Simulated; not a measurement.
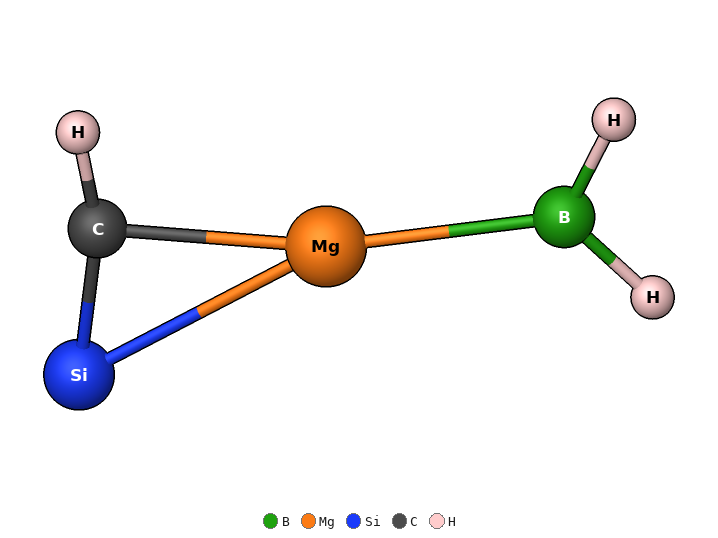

The geometry was computed by an optimisation with PBE0-D4/def2-TZVP. No frequency run is at hand to confirm it as a minimum. Properties computed with RKS PBE0-D4/def2-TZVP.

What does the calculation give?

The species is CH3BMgSi.
- dipole moment: 0.71 D
- dispersion correction: −10.6 kJ/mol

A run of the PBE0-D4/def2-TZVP calculation behind this (7 atoms in its input) took 27 s of wall time on 2 threads of Arm Neoverse V2. The host was shared, and the program was a development build.
